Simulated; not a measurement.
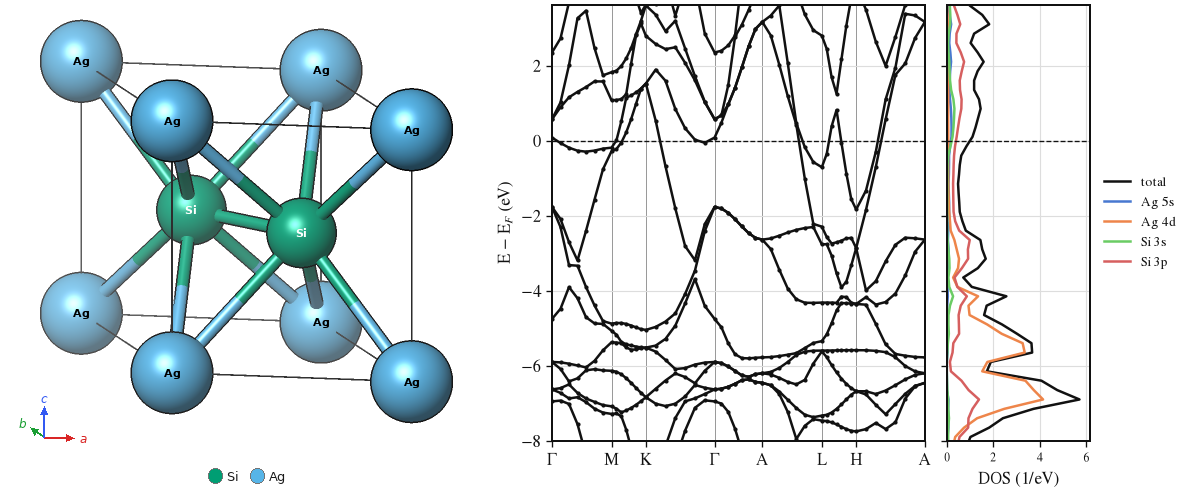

Band structure and density of states, beside the structure. Energies are counted from the Fermi level. The path runs straight from each named point to the next. The partial curves are projected on Löwdin-orthogonalised atomic shells; they sum to less than the total at higher energies, where shells without a projector contribute.

System: Si$_{2}$Ag, space group P6/mmm, 3 atoms in the cell, a structure borrowed from another compound.

```cif
data_structure
_symmetry_space_group_name_H-M 'P 1'
_symmetry_Int_Tables_number 1
_cell_length_a 3.4741
_cell_length_b 3.4741
_cell_length_c 3.7520
_cell_angle_alpha 90.000
_cell_angle_beta 90.000
_cell_angle_gamma 120.000
_cell_volume 39.22
loop_
_atom_site_label
_atom_site_type_symbol
_atom_site_fract_x
_atom_site_fract_y
_atom_site_fract_z
_atom_site_occupancy
Si1 Si 0.33330 0.66670 0.50000 1
Si2 Si 0.66660 0.33330 0.50000 1
Ag1 Ag 0.00000 0.00000 0.00000 1
```

Level of theory: DFT with PBE, PAW plane waves, no spin polarisation, 8×8×7 k mesh, Fermi-Dirac smearing of 0.019 eV.

### Does this material conduct, going by its bands?

A metal: 3 bands cross the Fermi level along this path.

### Where is the tallest peak in the window, and which states make it?

The tallest peak in the window is at −6.9 eV; by projected weight it is Ag 4d (75 %) and Si 3p (25 %).

### What is the density of states at the Fermi level?

The density of states at the Fermi level is about 0.98 per eV and cell (mean within 0.25 eV), or 0.33 per atom.

The structure was built from a prototype or by substitution, so it need not be a known phase. The cell is at 70 GPa in this functional.

Timing: the run behind this (3 atoms in its input) took 67 s of wall time on one thread (processor not recorded). The program was a development build.
